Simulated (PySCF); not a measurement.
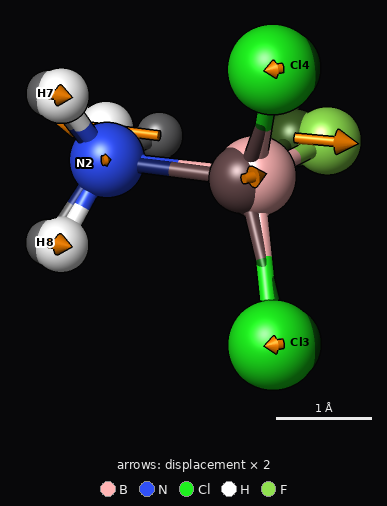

This is a relaxation of BNH3Cl2F (started from a transition state, displaced along its imaginary mode). The starting structure is drawn faded, the final one solid; orange arrows show the displacements, 2 times their true length. The two geometries are superimposed by the best rigid fit.

A ball-and-stick model, seen from a free direction.

These are results of RKS PBE0-D4/def2-TZVP, density fitting in PySCF 2.14.0, not measurements. 

### Atoms of which element are displaced furthest, and by how much?

Hydrogen: up to 0.61 Å, against 0.36 Å for fluorine.

### Describe the change and its energy.

After 13 geometry steps the energy has fallen by 23.9 kcal/mol. The largest move after the best rigid fit is that of an H atom, 0.61 Å. Largest moves by element: H 0.61 Å, F 0.36 Å, B 0.15 Å, Cl 0.11 Å, N 0.05 Å. Some distances before and after: B–F 1.434 → 1.360 Å, B–N 1.598 → 1.648 Å, B–Cl 1.810 → 1.838 Å, H–N 1.030 → 1.016 Å. Bond angles that change, for instance: B–N–H 75.1° → 109.1°, N–B–F 90.4° → 105.2°, H–N–H 121.1° → 109.1°.

A run of the PBE0-D4/def2-TZVP calculation behind this (8 atoms in its input) took 2.8 min (wall time) on 4 threads of Arm Neoverse V2. The host was shared, so the time is rough.
